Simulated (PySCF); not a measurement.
# C₂H₆IOS−, an ion with solvent molecules: NMR shifts

What NMR shifts should one expect for `[I-]` with `CS(C)=O`?

Programs: PySCF 2.14.0. All values are calculated, for the isolated system unless a continuum is named. Atoms count from 0, parts from 1.

### 1 Starting point

11 atoms, charge -1, multiplicity 1; geometry: GFN2-xTB, MD frame. Parts: 1 = atom 0, `[I-]`, charge -1; 2 = atoms 1–10, `CS(C)=O`, charge 0.

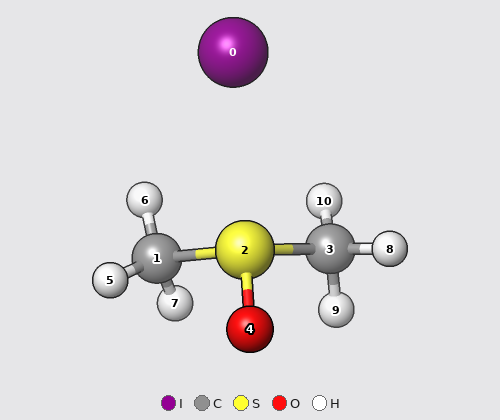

The starting geometry (iodine purple, carbon grey, sulfur yellow, oxygen red, hydrogen white), atoms numbered.

### 2 NMR shieldings: 250 fs

Job settings and geometry (Å):

```
{"job": {"kind": "nmr", "xc": "PBE0", "basis": {"default": "pcSseg-1", "I": "def2-SVP"}, "pop": false}, "charge": -1, "multiplicity": 1, "parts": [{"atoms": "0-0", "charge": -1, "multiplicity": 1}, {"atoms": "1-10", "charge": 0, "multiplicity": 1}]}
I      0.775996     2.965207    -0.526745
C     -1.550350     0.136725    -0.384627
S     -0.182287     0.156708     0.815936
C      1.161752    -0.679460    -0.162145
O     -0.575561    -0.777445     1.920477
H     -2.407425     0.296315     0.285139
H     -1.394383     0.896720    -1.141142
H     -1.513368    -0.824745    -0.739550
H      2.056522    -0.787847     0.568929
H      0.918904    -1.750499    -0.296529
H      1.358902    -0.191862    -1.090405
```

Level: GIAO PBE0/pcSseg-1 I:def2-SVP NMR shielding, scalar relativity only through core potentials, gas phase.

Run with:

```bash
OMP_NUM_THREADS=1 python cluster_run.py task.json out
```

The driver reads the jobs from task.json and runs them one after another.

Standard output:

```text
coarse grid: 44720 points
cycle   1  E = -848.9008945421  dE = -2.918e+01  |g| = 2.991e+00  |ddm| = 8.756e+00
cycle   2  E = -843.4086882856  dE =  5.492e+00  |g| = 3.173e+00  |ddm| = 2.288e+01
cycle   3  E = -848.9472567617  dE = -5.539e+00  |g| = 2.075e+00  |ddm| = 2.408e+01
cycle   4  E = -850.4498044440  dE = -1.503e+00  |g| = 7.074e-01  |ddm| = 8.747e+00
cycle   5  E = -850.5266294130  dE = -7.682e-02  |g| = 6.579e-01  |ddm| = 1.605e+00
cycle   6  E = -850.6159969537  dE = -8.937e-02  |g| = 1.635e-01  |ddm| = 1.082e+00
cycle   7  E = -850.6215239699  dE = -5.527e-03  |g| = 5.958e-02  |ddm| = 2.536e-01
cycle   8  E = -850.6224136791  dE = -8.897e-04  |g| = 1.319e-02  |ddm| = 7.807e-02
cycle   9  E = -850.6224486979  dE = -3.502e-05  |g| = 4.687e-03  |ddm| = 1.472e-02
cycle  10  E = -850.6224542928  dE = -5.595e-06  |g| = 9.904e-04  |ddm| = 6.877e-03
final grid: 91648 points
cycle  11  E = -850.6224854896  dE =  6.723e-08  |g| = 1.232e-03  |ddm| = 2.850e-03
cycle  12  E = -850.6224851520  dE =  3.376e-07  |g| = 1.698e-03  |ddm| = 2.973e-03
cycle  13  E = -850.6224858871  dE = -7.351e-07  |g| = 1.490e-04  |ddm| = 1.693e-03
cycle  14  E = -850.6224858909  dE = -3.841e-09  |g| = 4.945e-05  |ddm| = 1.620e-04
cycle  15  E = -850.6224858915  dE = -5.311e-10  |g| = 5.195e-06  |ddm| = 5.921e-05
converged SCF energy = -850.6224858915

GIAO shielding tensors (ppm)
atom      isotropic    diamagn.    paramagn.     s11        s22        s33       span
  0 I          nan         nan         nan        nan        nan        nan        nan
  1 C      142.454     254.987    -112.533    104.288    141.545    181.529     77.242
  2 S      166.281    1051.084    -884.803     -0.805     74.785    424.862    425.667
  3 C      133.540     252.161    -118.621    102.205    118.482    179.933     77.727
  4 O      248.810     398.615    -149.805     61.632    243.266    441.533    379.900
  5 H       29.693      30.094      -0.401     26.903     27.838     34.337      7.434
  6 H       27.271      29.796      -2.524     20.156     28.392     33.266     13.111
  7 H       31.089      33.535      -2.446     28.104     30.238     34.926      6.822
  8 H       27.816      28.319      -0.502     24.217     27.146     32.087      7.870
  9 H       30.145      30.871      -0.725     26.957     29.094     34.385      7.429
 10 H       28.262      30.466      -2.204     22.156     30.842     31.788      9.632

== part 1 alone, relaxed ==
coarse grid: 8032 points
cycle   1  E = -296.3843440054  dE = -2.982e+01  |g| = 2.805e+00  |ddm| = 7.950e+00
cycle   2  E = -297.0452862056  dE = -6.609e-01  |g| = 2.079e+00  |ddm| = 7.169e+00
cycle   3  E = -297.7887262385  dE = -7.434e-01  |g| = 1.087e-01  |ddm| = 2.914e+00
cycle   4  E = -297.7915196885  dE = -2.793e-03  |g| = 8.764e-03  |ddm| = 2.231e-01
cycle   5  E = -297.7915452789  dE = -2.559e-05  |g| = 9.060e-04  |ddm| = 2.080e-02
cycle   6  E = -297.7915454379  dE = -1.590e-07  |g| = 1.336e-05  |ddm| = 1.422e-03
final grid: 14048 points
cycle   7  E = -297.7915452875  dE = -3.138e-11  |g| = 1.130e-05  |ddm| = 4.996e-05
converged SCF energy = -297.7915452875

GIAO shielding tensors (ppm)
atom      isotropic    diamagn.    paramagn.     s11        s22        s33       span
  0 I          nan         nan         nan        nan        nan        nan        nan

== part 2 alone, relaxed ==
coarse grid: 8608 points
cycle   1  E = -552.6459124855  dE =  5.631e-01  |g| = 8.726e-01  |ddm| = 2.836e+00
cycle   2  E = -551.9502671301  dE =  6.956e-01  |g| = 2.014e+00  |ddm| = 3.672e+00
cycle   3  E = -552.7828628175  dE = -8.326e-01  |g| = 2.128e-01  |ddm| = 3.141e+00
cycle   4  E = -552.7919087481  dE = -9.046e-03  |g| = 1.021e-01  |ddm| = 2.808e-01
cycle   5  E = -552.7944326543  dE = -2.524e-03  |g| = 1.250e-02  |ddm| = 9.999e-02
cycle   6  E = -552.7944712862  dE = -3.863e-05  |g| = 3.030e-03  |ddm| = 1.732e-02
cycle   7  E = -552.7944734377  dE = -2.151e-06  |g| = 6.598e-04  |ddm| = 5.346e-03
final grid: 77608 points
cycle   8  E = -552.8305111961  dE = -9.071e-06  |g| = 1.040e-02  |ddm| = 2.146e-02
cycle   9  E = -552.8304664627  dE =  4.473e-05  |g| = 1.778e-02  |ddm| = 2.514e-02
cycle  10  E = -552.8305338610  dE = -6.740e-05  |g| = 2.497e-03  |ddm| = 1.838e-02
cycle  11  E = -552.8305350388  dE = -1.178e-06  |g| = 2.005e-04  |ddm| = 1.985e-03
cycle  12  E = -552.8305350504  dE = -1.160e-08  |g| = 4.032e-05  |ddm| = 3.343e-04
cycle  13  E = -552.8305350507  dE = -3.946e-10  |g| = 1.070e-05  |ddm| = 6.438e-05
converged SCF energy = -552.8305350507

GIAO shielding tensors (ppm)
atom      isotropic    diamagn.    paramagn.     s11        s22        s33       span
  0 C      139.037     254.521    -115.484    109.090    123.232    184.789     75.700
  1 S      198.201    1052.090    -853.889     14.926     98.785    480.893    465.968
  2 C      139.054     254.523    -115.470    109.026    123.362    184.773     75.747
  3 O      275.095     396.548    -121.453     57.706    302.703    464.876    407.171
  4 H       29.072      29.806      -0.733     26.213     27.026     33.978      7.764
  5 H       30.031      31.198      -1.166     26.649     27.857     35.588      8.940
  6 H       29.310      31.447      -2.138     26.827     28.413     32.689      5.862
  7 H       29.071      29.806      -0.735     26.214     27.022     33.977      7.763
  8 H       29.311      31.446      -2.135     26.831     28.418     32.685      5.854
  9 H       30.023      31.200      -1.177     26.638     27.850     35.581      8.943
```

Wall time 13 s (1 thread of Intel Xeon 6975P-C, shared host); peak memory 0.54 GiB.

The references, computed at this level on geometries of the same kind, shield at (ppm): ¹H TMS 31.72, ¹³C TMS 186.9, ¹⁷O H2O 336.1, ³³S CS2 504. Their shielding less the atom's gives the shift. The references are single molecules in the gas phase, so shifts against H2O, NH3, PH3, H3PO4 or CFCl3 are not on the usual liquid scales and can be off by tens of ppm. Each atom is listed at this fixed geometry, with no averaging over motion; a spectrum would average atoms that exchange fast.

```tsv
atoms	environment	σ (ppm)	δ (ppm)
C3	carbon bonded to S, 3 H	133.5	53.4
C1	carbon bonded to S, 3 H	142.5	44.5
H6	hydrogen on a carbon bonded to S	27.27	4.45
H8	hydrogen on a carbon bonded to S	27.82	3.90
H10	hydrogen on a carbon bonded to S	28.26	3.46
H5	hydrogen on a carbon bonded to S	29.69	2.02
H9	hydrogen on a carbon bonded to S	30.15	1.57
H7	hydrogen on a carbon bonded to S	31.09	0.63
S2	sulfur bonded to 2 C, O	166	337
O4	oxygen bonded to S	248.8	87.3
```

Atoms past Kr carry core potentials, so their printed shieldings have no meaning and are left out of the table.

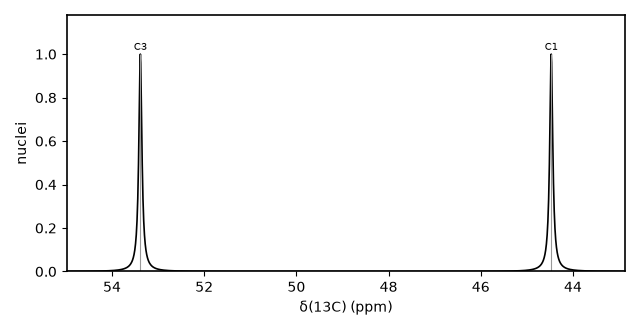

¹³C lines at the computed shifts, without couplings. Lines are broadened to a width of 0.08 ppm (Lorentzian).

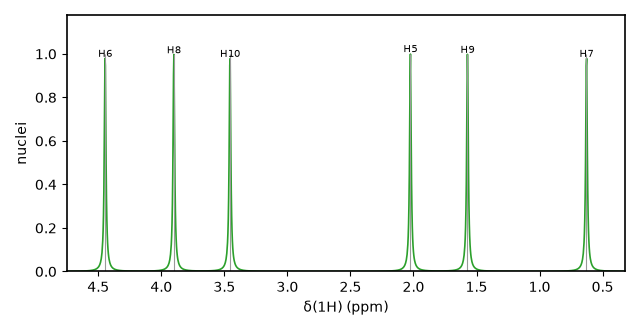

¹H lines at the computed shifts, without couplings. Lines are broadened to a width of 0.02 ppm (Lorentzian).

### 3 NMR shieldings: 400 fs

Job settings and geometry (Å):

```
{"job": {"kind": "nmr", "xc": "PBE0", "basis": {"default": "pcSseg-1", "I": "def2-SVP"}, "pop": false}, "charge": -1, "multiplicity": 1, "parts": [{"atoms": "0-0", "charge": -1, "multiplicity": 1}, {"atoms": "1-10", "charge": 0, "multiplicity": 1}]}
I      0.699638     3.035763    -0.710384
C     -1.657374     0.618667     0.004674
S     -0.313312    -0.065049     1.054026
C      0.684475    -0.581295    -0.375260
O     -0.721719    -1.433544     1.567500
H     -2.418503     0.994859     0.624639
H     -1.172120     1.436973    -0.555382
H     -2.096428    -0.303020    -0.567781
H      1.790897    -0.490461    -0.085710
H      0.221234    -1.574640    -0.548287
H      0.566786    -0.011706    -1.252433
```

Method: GIAO PBE0/pcSseg-1 I:def2-SVP NMR shielding, scalar relativity only through core potentials, gas phase.

Standard output:

```text
coarse grid: 44720 points
cycle   1  E = -848.9741016783  dE = -2.929e+01  |g| = 2.972e+00  |ddm| = 8.732e+00
cycle   2  E = -843.2471969175  dE =  5.727e+00  |g| = 3.282e+00  |ddm| = 1.757e+01
cycle   3  E = -844.3863177422  dE = -1.139e+00  |g| = 3.933e+00  |ddm| = 2.587e+01
cycle   4  E = -850.2078507334  dE = -5.822e+00  |g| = 1.150e+00  |ddm| = 1.906e+01
cycle   5  E = -850.3531969780  dE = -1.453e-01  |g| = 1.063e+00  |ddm| = 2.125e+00
cycle   6  E = -850.6185532304  dE = -2.654e-01  |g| = 1.440e-01  |ddm| = 1.629e+00
cycle   7  E = -850.6283806075  dE = -9.827e-03  |g| = 6.110e-02  |ddm| = 6.378e-01
cycle   8  E = -850.6294968170  dE = -1.116e-03  |g| = 1.923e-02  |ddm| = 1.088e-01
cycle   9  E = -850.6295805057  dE = -8.369e-05  |g| = 6.496e-03  |ddm| = 2.614e-02
cycle  10  E = -850.6295907412  dE = -1.024e-05  |g| = 1.614e-03  |ddm| = 9.753e-03
cycle  11  E = -850.6295914991  dE = -7.579e-07  |g| = 3.970e-04  |ddm| = 2.587e-03
final grid: 91648 points
cycle  12  E = -850.6295589112  dE = -5.494e-08  |g| = 3.946e-04  |ddm| = 1.347e-03
cycle  13  E = -850.6295588946  dE =  1.664e-08  |g| = 4.689e-04  |ddm| = 9.524e-04
cycle  14  E = -850.6295589499  dE = -5.535e-08  |g| = 5.196e-05  |ddm| = 5.012e-04
cycle  15  E = -850.6295589505  dE = -6.173e-10  |g| = 1.494e-05  |ddm| = 6.401e-05
converged SCF energy = -850.6295589505

GIAO shielding tensors (ppm)
atom      isotropic    diamagn.    paramagn.     s11        s22        s33       span
  0 I          nan         nan         nan        nan        nan        nan        nan
  1 C      127.420     254.951    -127.532     88.793    123.246    170.220     81.427
  2 S      204.099    1052.033    -847.934     18.624    106.482    487.191    468.567
  3 C      121.262     253.554    -132.292     59.655    133.063    171.068    111.413
  4 O      243.758     398.600    -154.843     68.069    267.334    395.870    327.801
  5 H       30.070      31.631      -1.560     27.387     29.153     33.671      6.284
  6 H       22.608      27.296      -4.688     10.731     17.052     40.042     29.311
  7 H       28.610      29.456      -0.846     26.400     26.998     32.432      6.032
  8 H       26.634      28.580      -1.947     23.117     26.480     30.304      7.187
  9 H       29.426      31.017      -1.590     26.914     28.347     33.018      6.104
 10 H       28.089      31.972      -3.883     21.598     28.693     33.975     12.377
```

Run time: 8.4 s. Hardware: 1 thread of Intel Xeon 6975P-C, shared host; peak memory 0.65 GiB.

In short: δ C3 65.7, C1 59.5, S2 300, O4 92.3, H6 9.11, H8 5.08 ppm.

### 4 Shielding tensors: 550 fs

Job settings and geometry (Å):

```
{"job": {"kind": "nmr", "xc": "PBE0", "basis": {"default": "pcSseg-1", "I": "def2-SVP"}, "pop": false}, "charge": -1, "multiplicity": 1, "parts": [{"atoms": "0-0", "charge": -1, "multiplicity": 1}, {"atoms": "1-10", "charge": 0, "multiplicity": 1}]}
I      0.662721     2.815505    -0.734176
C     -1.902783     0.262341     0.110809
S     -0.477841    -0.348770     1.106535
C      0.446237    -1.045643    -0.326385
O     -0.937216    -1.376767     2.033153
H     -2.724281     0.636148     0.725103
H     -1.514723     1.134350    -0.468052
H     -2.105862    -0.503789    -0.593781
H      1.197881    -1.728281    -0.068401
H     -0.163200    -1.634968    -1.027853
H      0.869831    -0.138814    -0.891060
```

Method: GIAO PBE0/pcSseg-1 I:def2-SVP NMR shielding, scalar relativity only through core potentials, gas phase.

Standard output:

```text
coarse grid: 44720 points
cycle   1  E = -848.9761636115  dE = -2.923e+01  |g| = 2.966e+00  |ddm| = 8.754e+00
cycle   2  E = -843.1079181125  dE =  5.868e+00  |g| = 3.213e+00  |ddm| = 2.097e+01
cycle   3  E = -847.1161059231  dE = -4.008e+00  |g| = 2.494e+00  |ddm| = 2.662e+01
cycle   4  E = -850.4278719492  dE = -3.312e+00  |g| = 8.045e-01  |ddm| = 1.669e+01
cycle   5  E = -850.4954145504  dE = -6.754e-02  |g| = 7.685e-01  |ddm| = 1.798e+00
cycle   6  E = -850.6237222423  dE = -1.283e-01  |g| = 1.536e-01  |ddm| = 1.278e+00
cycle   7  E = -850.6298515694  dE = -6.129e-03  |g| = 7.230e-02  |ddm| = 2.995e-01
cycle   8  E = -850.6312242557  dE = -1.373e-03  |g| = 2.195e-02  |ddm| = 1.223e-01
cycle   9  E = -850.6313342950  dE = -1.100e-04  |g| = 4.788e-03  |ddm| = 3.011e-02
cycle  10  E = -850.6313403112  dE = -6.016e-06  |g| = 1.028e-03  |ddm| = 9.103e-03
final grid: 91648 points
cycle  11  E = -850.6313143423  dE = -1.195e-07  |g| = 8.445e-04  |ddm| = 2.795e-03
cycle  12  E = -850.6313143662  dE = -2.384e-08  |g| = 7.893e-04  |ddm| = 2.511e-03
cycle  13  E = -850.6313145276  dE = -1.615e-07  |g| = 1.745e-04  |ddm| = 1.265e-03
cycle  14  E = -850.6313145341  dE = -6.429e-09  |g| = 3.141e-05  |ddm| = 1.807e-04
cycle  15  E = -850.6313145343  dE = -1.921e-10  |g| = 4.175e-06  |ddm| = 3.101e-05
converged SCF energy = -850.6313145343

GIAO shielding tensors (ppm)
atom      isotropic    diamagn.    paramagn.     s11        s22        s33       span
  0 I          nan         nan         nan        nan        nan        nan        nan
  1 C      137.603     256.345    -118.741    104.677    128.133    180.000     75.322
  2 S      179.857    1051.137    -871.279     -9.164     75.213    473.523    482.687
  3 C      142.353     254.339    -111.985    117.855    125.071    184.133     66.278
  4 O      289.046     395.863    -106.818     88.758    269.694    508.685    419.928
  5 H       29.516      29.999      -0.483     26.310     27.881     34.357      8.046
  6 H       25.509      29.094      -3.586     16.770     21.994     37.762     20.991
  7 H       30.430      32.486      -2.056     28.269     29.078     33.945      5.676
  8 H       30.787      32.116      -1.328     27.585     28.879     35.898      8.313
  9 H       30.210      31.595      -1.385     27.485     28.853     34.293      6.809
 10 H       25.709      28.011      -2.302     17.767     24.351     35.009     17.242
```

Run time: 8.5 s. Hardware: 1 thread of Intel Xeon 6975P-C, shared host; peak memory 0.64 GiB.

In short: δ C1 49.3, C3 44.6, S2 324, O4 47.0, H6 6.21, H10 6.01 ppm.

[end of part 1 of 2]
